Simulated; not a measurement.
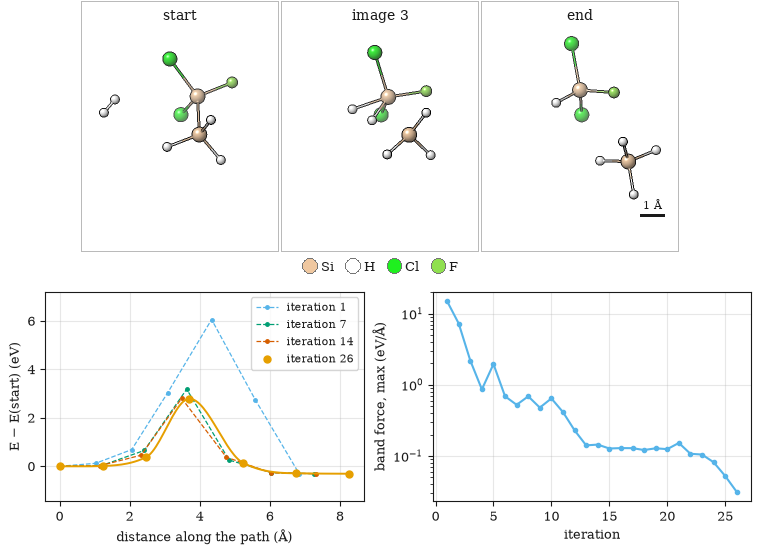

NEB run on Si2H5Cl2F, made up at the start of Si2H3Cl2F and H2. Images are numbered from 0 (start) to 6 (end). The plot follows the band through its iterations. A ball-and-stick model, seen from a free direction.

All numbers below come from RKS B3LYP-D4/def2-SVP. Run with 5 movable images; climbing image; force threshold 0.05 eV/Å; iteration limit 60; starting path through a guess of the saddle point.

Did the band converge, and can the barrier be trusted?

Answer. The result is final at these settings. The band converged in 26 iterations. The largest component of the band force went from 15 to 0.031 eV/Å. The climbing image converged on the top of the path. Its vibrational analysis gives one imaginary mode (1426i cm⁻¹), as a transition state must have. The first iteration put the highest image at 6.06 eV. The highest point, image 3, lies 2.79 eV above the start and 3.09 eV above the end; the end is at −0.30 eV relative to the start.

Limits of the set-up: the start holds two separate molecules, 3.0 Å apart at their closest, whose relative position is a soft coordinate.

Cost: 3.5 min on 4 threads of Arm Neoverse V1, on a shared host, peak memory 0.28 GiB.
